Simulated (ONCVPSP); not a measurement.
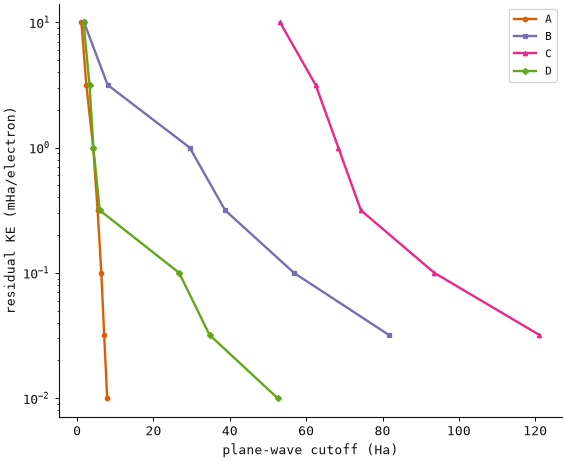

The residual kinetic energy of the p (empty) wave for 4 variants of one potential.

Base settings:

ONCVPSP 4.0.1 input (lines: element, Z, core and valence counts, functional; n l f; lmax; l rc ep ncon nbas qcut; lloc lpopt rc5 dvloc0; l nproj debl; icmod fcfact rcfact), revPBE, scalar-relativistic:

```
  Co 27.00    5    2  -102130      upf
    1    0    2.00
    2    0    2.00
    2    1    6.00
    3    0    2.00
    3    1    6.00
    3    2    7.00
    4    0    2.00
    2
    0    2.15    0.00    4    8    3.70
    1    1.90    0.15    3    6    4.30
    2    1.70    0.00    5   10    9.30
    4    5    1.20    0.00
    0    2    2.50
    1    3    2.80
    2    1    0.70
    2    0.50    0.60
```

Q: The variants differ in the radius of the p channel: 1.42 bohr, 1.70 bohr, 1.88 bohr, 2.20 bohr. Which curve belongs to which value?

A: A: 2.20 bohr; B: 1.70 bohr; C: 1.42 bohr; D: 1.88 bohr.

Q: What did the other tests of these runs give?

A: A: loose cutoff 37 Ha; bound ghosts flagged none; 4 of 4 tests not solved. B: loose cutoff 37 Ha; bound ghosts flagged p; 4 of 4 tests not solved. C: loose cutoff 37 Ha; bound ghosts flagged p; 4 of 4 tests not solved. D: loose cutoff 37 Ha; bound ghosts flagged p; 4 of 4 tests not solved. The loose cutoff is the first of the cutoffs at which the residual kinetic energy of the hardest occupied pseudo-wave falls to 1 and 0.1 mHa per electron.

Timing: 5 timed runs behind this took 2.3 to 2.5 s of wall time each (median 2.4 s), on one thread (processor not recorded).
